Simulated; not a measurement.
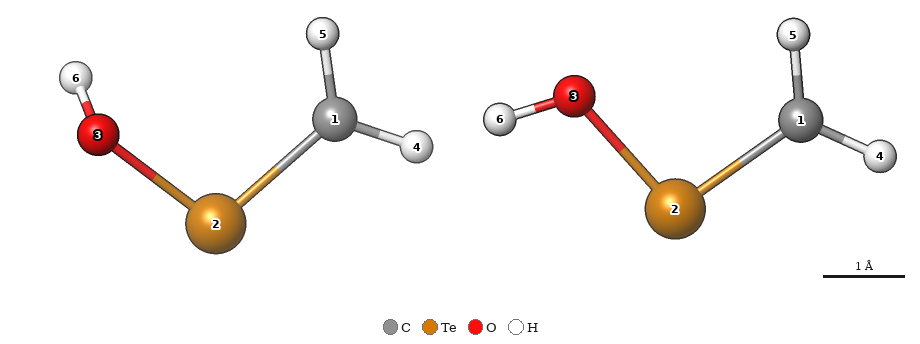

Two geometries of CH$_{3}$OTe (charge +1), drawn at one scale. One is the start of a relaxation, the other its converged end. Style: ball-and-stick. Shown face on.

Computed with RKS PBE0-D4/def2-TZVP. (force threshold 0.005 eV/Å; at most 200 steps)

> Which of the two is the end point?

The right one is the relaxed one. Over 18 accepted moves (24 points after the start) the energy falls by 2.76 kcal/mol. The largest force component goes from 0.75 to 0.00054 eV/Å. The line search rejected the trial steps at points 4, 7, 13, 15, 19, 23 of the run, counted from 0. The forces were under the threshold at step 21 (counted from 0), but the run went on from there. H6 moves most after the best rigid fit: 0.74 Å. Largest moves by element: H 0.74 Å, O 0.59 Å, Te 0.21 Å, C 0.08 Å. Near-neighbour distances that change, for instance: C1–Te2 1.966 → 1.918 Å, Te2–O3 1.891 → 1.900 Å. Bond angles that change, for instance: Te2–O3–H6 119.2° → 113.8°, C1–Te2–O3 100.6° → 95.6°, Te2–C1–H5 123.0° → 120.8°. Among other motions, groups turn about Te2–O3 by about 110°.

Run time: the PBE0-D4/def2-TZVP relaxation behind this (6 atoms in its input) took 41 s of wall time on 2 threads of Intel Xeon 6975P-C. The command was `dft run in.yaml --threads 2 --pin off --events-out ev --progress --plain --max-ram 4352MiB`. The host was shared, so the time is rough. The program was a development build.
